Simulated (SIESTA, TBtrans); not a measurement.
# Transport through 1,2-ethanediamine between adatoms on two Au(111) faces, 3 x 3 cell, part 2 of 3

Aim: how much does the transmission of 1,2-ethanediamine between adatoms on two Au(111) faces, 3 x 3 cell hang on the level of theory, and what does each level cost? The current runs along the third cell vector; the first and last atoms are layers of the leads.

SIESTA 5.4.2 and TBtrans 5.4.2; PBE, numerical atomic orbitals (DZP), PseudoDojo norm-conserving files converted to PSML; other levels are named step by step (the session's first sound run).

So far. Step 2 (One principal layer of the lead): SIESTA lists orbital radii in bohr. The longest on the lead's atoms, 6.13 bohr, is 3.24 Å, so two such orbitals overlap up to 6.49 Å; the nearest atoms of layers two apart are 9.78 Å apart. The projectors of the pseudopotentials let the Hamiltonian reach a little farther than the overlap.

## 3. The junction at zero bias, case PBE, DZP

This step: PBE, numerical atomic orbitals (DZP), PseudoDojo norm-conserving files converted to PSML; periodic run of the junction (SIESTA 5.4.2).

The junction runs as a periodic cell, and its Hamiltonian is saved for the transmission.

The input, DEV.fdf:

```
SystemLabel DEV
NumberOfAtoms 86
NumberOfSpecies 4
%block ChemicalSpeciesLabel
  1 79 Au
  2 7 N
  3 1 H
  4 6 C
%endblock ChemicalSpeciesLabel
LatticeConstant 1.0 Ang
%block LatticeVectors
  8.845906 0.000000 0.000000
  4.422953 7.660779 0.000000
  0.000000 0.000000 28.726633
%endblock LatticeVectors
AtomicCoordinatesFormat Ang
%block AtomicCoordinatesAndAtomicSpecies
  0.000000 0.000000 1.203775 1
  1.474318 2.553593 1.203775 1
  2.948635 5.107186 1.203775 1
  2.948635 0.000000 1.203775 1
  4.422953 2.553593 1.203775 1
  5.897271 5.107186 1.203775 1
  5.897271 0.000000 1.203775 1
  7.371588 2.553593 1.203775 1
  8.845906 5.107186 1.203775 1
  1.474318 0.851198 3.611326 1
  2.948635 3.404791 3.611326 1
  4.422953 5.958384 3.611326 1
  4.422953 0.851198 3.611326 1
  5.897271 3.404791 3.611326 1
  7.371588 5.958384 3.611326 1
  7.371588 0.851198 3.611326 1
  8.845906 3.404791 3.611326 1
  10.320223 5.958384 3.611326 1
  2.948635 1.702395 6.018877 1
  4.422953 4.255988 6.018877 1
  5.897271 6.809581 6.018877 1
  5.897271 1.702395 6.018877 1
  7.371588 4.255988 6.018877 1
  8.845906 6.809581 6.018877 1
  8.845906 1.702395 6.018877 1
  10.320223 4.255988 6.018877 1
  11.794541 6.809581 6.018877 1
  4.422953 2.553593 8.185672 1
  3.983956 2.300130 10.130698 2
  3.045787 2.697911 10.172473 3
  3.859399 1.288755 10.172479 3
  4.876420 3.833386 11.230838 3
  5.758020 2.306466 11.230848 3
  4.755731 2.745739 11.288684 4
  4.090167 2.361472 12.622847 4
  3.969459 1.273827 12.680687 3
  3.087886 2.800761 12.680688 3
  5.800116 2.409269 13.739053 3
  4.986516 3.818435 13.739066 3
  4.861951 2.807061 13.780834 2
  4.422953 2.553593 15.725859 1
  1.474318 0.851198 17.892655 1
  2.948635 3.404791 17.892655 1
  4.422953 5.958384 17.892655 1
  4.422953 0.851198 17.892655 1
  5.897271 3.404791 17.892655 1
  7.371588 5.958384 17.892655 1
  7.371588 0.851198 17.892655 1
  8.845906 3.404791 17.892655 1
  10.320223 5.958384 17.892655 1
  2.948635 1.702395 20.300205 1
  4.422953 4.255988 20.300205 1
  5.897271 6.809581 20.300205 1
  5.897271 1.702395 20.300205 1
  7.371588 4.255988 20.300205 1
  8.845906 6.809581 20.300205 1
  8.845906 1.702395 20.300205 1
  10.320223 4.255988 20.300205 1
  11.794541 6.809581 20.300205 1
  0.000000 0.000000 22.707756 1
  1.474318 2.553593 22.707756 1
  2.948635 5.107186 22.707756 1
  2.948635 0.000000 22.707756 1
  4.422953 2.553593 22.707756 1
  5.897271 5.107186 22.707756 1
  5.897271 0.000000 22.707756 1
  7.371588 2.553593 22.707756 1
  8.845906 5.107186 22.707756 1
  1.474318 0.851198 25.115307 1
  2.948635 3.404791 25.115307 1
  4.422953 5.958384 25.115307 1
  4.422953 0.851198 25.115307 1
  5.897271 3.404791 25.115307 1
  7.371588 5.958384 25.115307 1
  7.371588 0.851198 25.115307 1
  8.845906 3.404791 25.115307 1
  10.320223 5.958384 25.115307 1
  2.948635 1.702395 27.522857 1
  4.422953 4.255988 27.522857 1
  5.897271 6.809581 27.522857 1
  5.897271 1.702395 27.522857 1
  7.371588 4.255988 27.522857 1
  8.845906 6.809581 27.522857 1
  8.845906 1.702395 27.522857 1
  10.320223 4.255988 27.522857 1
  11.794541 6.809581 27.522857 1
%endblock AtomicCoordinatesAndAtomicSpecies
XC.Functional GGA
XC.Authors PBE
PAO.BasisSize DZP
PAO.EnergyShift 0.01 Ry
PAO.SplitNorm 0.15
Mesh.Cutoff 300 Ry
ElectronicTemperature 300 K
Spin non-polarized
MaxSCFIterations 200
SCF.MustConverge true
SCF.DM.Tolerance 0.0001
SCF.H.Tolerance 0.001 eV
SCF.Mixer.Method Pulay
SCF.Mixer.Weight 0.05
SCF.Mixer.History 10
WriteMullikenPop 1
%block kgrid.MonkhorstPack
  4 0 0 0.0
  0 4 0 0.0
  0 0 2 0.0
%endblock kgrid.MonkhorstPack
%block TS.Elecs
  Left
  Right
%endblock TS.Elecs
%block TS.Elec.Left
  HS ELEC.TSHS
  chemical-potential Left
  semi-inf-direction -A3
  electrode-position 1
  bulk false
  Eta 0.0001 eV
  Out-of-core true
  tbt.Out-of-core false
%endblock TS.Elec.Left
%block TS.Elec.Right
  HS ELEC.TSHS
  chemical-potential Right
  semi-inf-direction +A3
  electrode-position end -1
  bulk false
  Eta 0.0001 eV
  Out-of-core true
  tbt.Out-of-core false
%endblock TS.Elec.Right
%block TS.ChemPots
  Left
  Right
%endblock TS.ChemPots
%block TS.ChemPot.Left
  mu V/2
  contour.eq
    begin
      C-Left
      T-Left
    end
%endblock TS.ChemPot.Left
%block TS.Contour.C-Left
  part circle
  from -130.0 eV + V/2 to -10 kT + V/2
  points 40
  method g-legendre
%endblock TS.Contour.C-Left
%block TS.Contour.T-Left
  part tail
  from prev to inf
  points 10
  method g-fermi
%endblock TS.Contour.T-Left
%block TS.ChemPot.Right
  mu -V/2
  contour.eq
    begin
      C-Right
      T-Right
    end
%endblock TS.ChemPot.Right
%block TS.Contour.C-Right
  part circle
  from -130.0 eV - V/2 to -10 kT - V/2
  points 40
  method g-legendre
%endblock TS.Contour.C-Right
%block TS.Contour.T-Right
  part tail
  from prev to inf
  points 10
  method g-fermi
%endblock TS.Contour.T-Right
TS.Elecs.Neglect.Principal true
TS.Contours.Eq.Pole 2.5 eV
%block TS.Contours.nEq
  neq
%endblock TS.Contours.nEq
%block TS.Contour.nEq.neq
  part line
  from -|V|/2 - 5 kT to |V|/2 + 5 kT
  delta 0.02 eV
  method mid-rule
%endblock TS.Contour.nEq.neq
SaveElectrostaticPotential true
DM.UseSaveDM true
SolutionMethod diagon
TS.HS.Save true
```

On the command line:

```sh
$ OMP_NUM_THREADS=1 mpirun -n 4 siesta DEV.fdf > dzp.scf0.out
```

Log:

```text
[set-up: chosen lines alone; mixer, timer, moment and ruler lines and repeats of a warning are left out throughout]
                           *  WELCOME TO SIESTA  *
reinit: Reading from file DEV.fdf
reinit: System Label: DEV
Semicore shell(s) with  8 electrons included in the valence for Au
# WARNING: This information might be incomplete!
siesta: System type = bulk
initatomlists: Number of atoms, orbitals, and projectors:     86  1498  1922
redata: Spin configuration                          = none
redata: Mesh Cutoff                                 =   300.0000 Ry
redata: Max. number of SCF Iter                     =      200
Total number of electrons:  1432.000000
siesta: k-grid: Number of k-points = 23
Attempting to read DM from file... Failed...
InitMesh: MESH = 80 x 80 x 300 = 1920000
InitMesh: Mesh cutoff (required, used) =   300.000   301.395 Ry
[...]
iscf     Eharris(eV)        E_KS(eV)     FreeEng(eV)     dDmax    Ef(eV) dHmax(eV)
   scf:    1  -297833.740790  -298792.787374  -298792.853062  1.963269  0.315953 56.834259
   scf:    2  -297119.773435  -298602.922528  -298603.034465  1.048426 -0.441937 65.927914
   scf:    3  -299037.095778  -299143.343015  -299143.412956  0.436784 -0.362997 19.715415
   scf:    4  -299275.344461  -299212.927961  -299213.011888  0.198964 -0.774182 12.227555
   scf:    5  -299396.261613  -299327.276463  -299327.331670  0.500250 -1.924961  2.819955
   scf:    6  -299338.306812  -299334.044093  -299334.099464  0.114817 -2.110684  3.516889
   scf:    7  -299335.546936  -299334.938267  -299334.993738  0.039723 -2.103242  3.039307
   scf:    8  -299336.050320  -299335.619111  -299335.673173  0.037412 -2.078717  2.078258
   scf:    9  -299336.243621  -299336.046461  -299336.098125  0.043022 -1.993903  0.829293
   scf:   10  -299335.931857  -299336.100779  -299336.150707  0.026459 -1.998155  0.927010
   scf:   11  -299336.071368  -299336.155833  -299336.206492  0.017102 -1.964276  0.922048
   scf:   12  -299336.172221  -299336.220228  -299336.270931  0.024495 -1.917738  0.274894
   scf:   13  -299336.199696  -299336.218571  -299336.268778  0.006443 -1.916954  0.424034
   scf:   14  -299336.254341  -299336.246882  -299336.297348  0.009183 -1.930561  0.030965
   scf:   15  -299336.246943  -299336.247275  -299336.297817  0.002544 -1.927157  0.093345
   scf:   16  -299336.248308  -299336.248315  -299336.298892  0.002058 -1.930584  0.017561
   scf:   17  -299336.248566  -299336.248457  -299336.299052  0.000651 -1.930773  0.011520
   scf:   18  -299336.248520  -299336.248491  -299336.299102  0.000229 -1.931505  0.005963
   scf:   19  -299336.248574  -299336.248534  -299336.299157  0.000209 -1.932723  0.004483
   scf:   20  -299336.248548  -299336.248542  -299336.299171  0.000142 -1.933513  0.002916
   scf:   21  -299336.248541  -299336.248542  -299336.299173  0.000056 -1.933682  0.002014
   scf:   22  -299336.248538  -299336.248540  -299336.299174  0.000063 -1.933761  0.001697
   scf:   23  -299336.248541  -299336.248541  -299336.299174  0.000062 -1.933811  0.001192
   scf:   24  -299336.248540  -299336.248540  -299336.299175  0.000039 -1.933854  0.000819
SCF Convergence by DM+H criterion
max |DM_out - DM_in|         :     0.0000385531
max |H_out - H_in|      (eV) :     0.0008188536
SCF cycle converged after 24 iterations
[...]
siesta: E_KS(eV) =          -299336.2485
[...]
Max    2.664016    constrained
[...]
[... cut ...]
[...]
siesta: Final energy (eV):
siesta:  Band Struct. =  -47058.276612
siesta:       Kinetic =   86255.028259
siesta:       Hartree =  608723.810660
siesta:         Edftu =       0.000000
siesta:       Eso     =       0.000000
siesta:    Ext. field =       0.000000
siesta:         Exch. =  -49696.995519
siesta:         Corr. =   -3073.462817
siesta:     Bulk bias =       0.000000
siesta:   Exch.-corr. =  -52770.458337
siesta:  Ion-electron =-1312747.158530
siesta:       Ion-ion =  371202.529407
siesta:       Ekinion =       0.000000
siesta: D3 dispersion =       0.000000
siesta:         Total = -299336.248540
siesta:         Fermi =      -1.933854
[...]
WARNING: BASIS_ENTHALPY and BASIS_HARRIS_ENTHALPY files are deprecated. They will be removed in future releases.
[...]
dhscf: Vacuum level (max, mean) =    1.327560    0.426908 eV
[...]
Job completed
Job completed
```

The job ended after 35 min (4 MPI ranks of Arm Neoverse V1, shared host; peak memory 1.6 GiB).

Numbers from this step:

```
free energy  : -299336.2992 eV
Fermi energy : -1.934 eV
orbitals     : 1498
```

This run is periodic; the leads' self-energies come in only at the next step. The largest force on an atom between the electrode layers is 2.8 eV/Å, so this geometry lies well off its minimum at this level.

## 4. Transmission at zero bias, case PBE, DZP

This step: PBE, numerical atomic orbitals (DZP), PseudoDojo norm-conserving files converted to PSML; Hamiltonian of the periodic cell between leads' self-energies (TBtrans 5.4.2).

T(E) comes from the Green function of the saved Hamiltonian with both leads attached, energy by energy.

The input, TBT.fdf:

```
TS.Voltage 0 eV
TBT.HS DEV.TSHS
%block TBT.k
  4 0 0 0.0
  0 4 0 0.0
  0 0 1 0.0
%endblock TBT.k
%block TBT.Contour.line
  from -1.02 eV to 1.02 eV
  delta 0.04 eV
  method mid-rule
%endblock TBT.Contour.line
TBT.T.Bulk true
TBT.DOS.Gf true
TBT.T.Eig 3
TBT.Elecs.Eta 0.0001 eV
%include DEV.fdf
```

On the command line:

```sh
$ OMP_NUM_THREADS=1 mpirun -n 4 tbtrans TBT.fdf > dzp.tbt0.out
```

Log:

```text
[set-up: chosen lines alone; mixer, timer, moment and ruler lines and repeats of a warning are left out throughout]
                           *  WELCOME TO TBtrans  *
reinit: Reading from file TBT.fdf
reinit: System Label: DEV
tbt: Number of transport k-points = 10
tbt: Electronic temperature (reference)             =  300.0000 K
tbt: No applied bias
tbt:           >> Electrodes <<
tbt: >> Left
tbt:   Chemical shift                               =    0.000000 eV
tbt:   Electronic temperature                       =  300.000000 K
tbt:   Electrode self-energy imaginary Eta          =  0.1000E-03 eV
tbt: >> Right
tbt:   Chemical shift                               =    0.000000 eV
tbt:   Electronic temperature                       =  300.000000 K
tbt:   Electrode self-energy imaginary Eta          =  0.1000E-03 eV
ts:              >> TBtrans contour <<
 Left principal cell is perfect!
 Right principal cell is perfect!
Region (32): [A]-device
  [ 28 -- 59 ]
  [ 1 -- 27 ]
  [ 28 -- 34 ]
  [ 60 -- 86 ]
  [ 42 -- 59 ]
Region (3): [TRI] device region
tbt: [memory] sum of electrode and sparse: 52.156 MB
tbt: Estimated file size of DEV.TBT.nc: 2.940 MB
[...]
Currents (ensure entire Fermi function window):
Left -> Right, V [V] / I [A]:  0.00000     V /  0.00000     A
Left -> Right, V [V] / P [W]:  0.00000     V /  0.00000     W
```

Wall time 33 min (4 MPI ranks); peak memory 0.64 GiB.

Numbers from this step:

| Property | Result |
| --- | --- |
| transmission at the Fermi level | 0.01658 |
| open channels of the lead | 7.685 |
| conductance | 0.01671 G₀ |
| thermopower | -6.157 μV/K |

One spin. Transmission against energy, zero at the Fermi level:

| energy (eV) | transmission |
| --- | --- |
| -1.000 | 0.0129 |
| -0.880 | 0.0126 |
| -0.760 | 0.0127 |
| -0.640 | 0.0131 |
| -0.520 | 0.0169 |
| -0.400 | 0.0279 |
| -0.280 | 0.0166 |
| -0.160 | 0.0155 |
| -0.040 | 0.0162 |
| 0.000 | 0.0166 |
| 0.040 | 0.0172 |
| 0.160 | 0.0206 |
| 0.280 | 0.0576 |
| 0.400 | 0.0102 |
| 0.520 | 0.00985 |
| 0.640 | 0.0106 |
| 0.760 | 0.0117 |
| 0.880 | 0.0131 |
| 1.000 | 0.0149 |

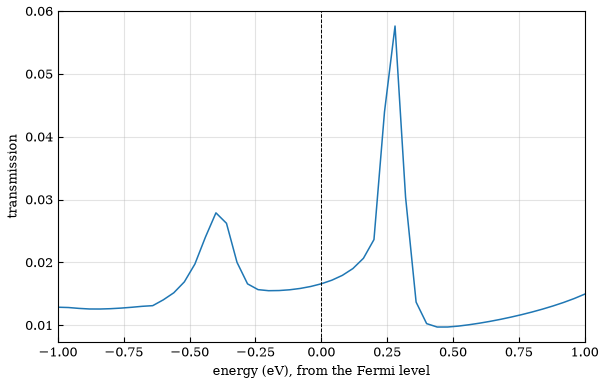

Transmission, plotted against energy.

At the mean Fermi level; k in fractions of b1, b2. Transmission by k:

| k1 | k2 | weight | t |
| --- | --- | --- | --- |
| -0.25 | 6.80e-18 | 0.125 | 0.02079 |
| 0 | 0 | 0.0625 | 2.31e-4 |
| 0.5 | -1.36e-17 | 0.0625 | 0.01456 |
| -0.25 | 0.25 | 0.125 | 0.01289 |
| 0 | 0.25 | 0.125 | 0.02079 |
| 0.25 | 0.25 | 0.125 | 0.02052 |
| 0.5 | 0.25 | 0.125 | 0.01712 |
| -0.25 | 0.5 | 0.125 | 0.01712 |
| 0 | 0.5 | 0.0625 | 0.01456 |
| 0.5 | 0.5 | 0.0625 | 0.01753 |

One spin. The open channels of the lead by energy, zero at the Fermi level:

| energy (eV) | open channels of the lead |
| --- | --- |
| -1.000 | 5.69 |
| -0.800 | 5.69 |
| -0.600 | 5.81 |
| -0.400 | 6.56 |
| -0.200 | 7.68 |
| 0.000 | 7.68 |
| 0.200 | 7.68 |
| 0.400 | 7.31 |
| 0.600 | 7.31 |
| 0.800 | 7.31 |
| 1.000 | 7.31 |

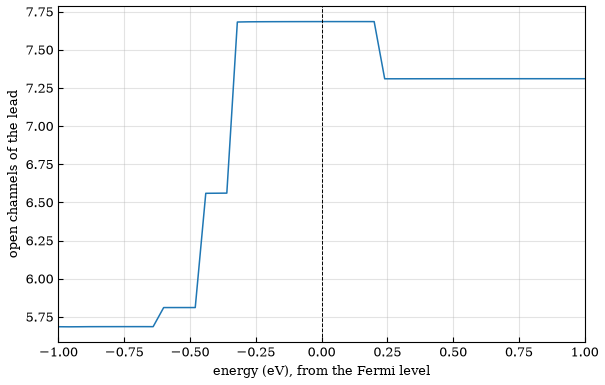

Open channels of the lead, plotted against energy.

The eigenchannel transmission by energy, zero at the Fermi level:

| energy (eV) | channel 1 | channel 2 |
| --- | --- | --- |
| -1.000 | 0.0128 | 1.2e-5 |
| -0.800 | 0.0126 | 1.1e-5 |
| -0.600 | 0.0140 | 1.1e-5 |
| -0.400 | 0.0279 | 1.2e-5 |
| -0.200 | 0.0155 | 1.4e-5 |
| 0.000 | 0.0166 | 1.7e-5 |
| 0.200 | 0.0236 | 2.1e-5 |
| 0.400 | 0.0102 | 2.1e-5 |
| 0.600 | 0.0103 | 2.0e-5 |
| 0.800 | 0.0121 | 2.5e-5 |
| 1.000 | 0.0149 | 3.2e-5 |

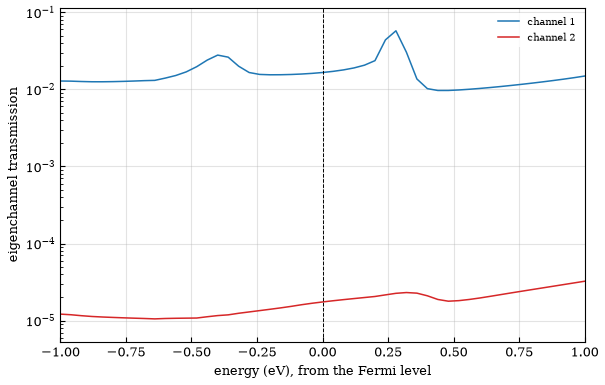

Eigenchannel transmission, plotted against energy.

The conductance is 0.0167 G0. At the Fermi level one eigenchannel carries it, with T = 0.017 (means over the transverse mesh). The thermopower is negative, since T(E) rises through the Fermi level. By hand: With G0 = 2e²/h = 77.48 µS, G = 0.0167 × 77.48 µS = 1.29 µS, a resistance of 772 kΩ a cell. Mott's formula S = −(π²k²T/3e) d ln T/dE has the factor 7.33 µV/K × eV at 300 K; T(−0.05 eV) = 0.01608 and T(+0.05 eV) = 0.01735 give a slope of 0.760 per eV and S ≈ -5.57 µV/K, against -6.16 from the full integral.

(Part 2 of 3 ends here.)

[Logs are printed without paths, hosts, clocks, repeated set-up lines and the standing remarks that a program may print on its own settings, such as how far it seeks lower states.]

[Hosts, paths, dates, database ids (printed as entryN), source tags and the programs' standing remarks are cut or masked in the printed files.]

[The hand estimate by Mott's formula is printed only where it lies within 25 % of the full integral.]
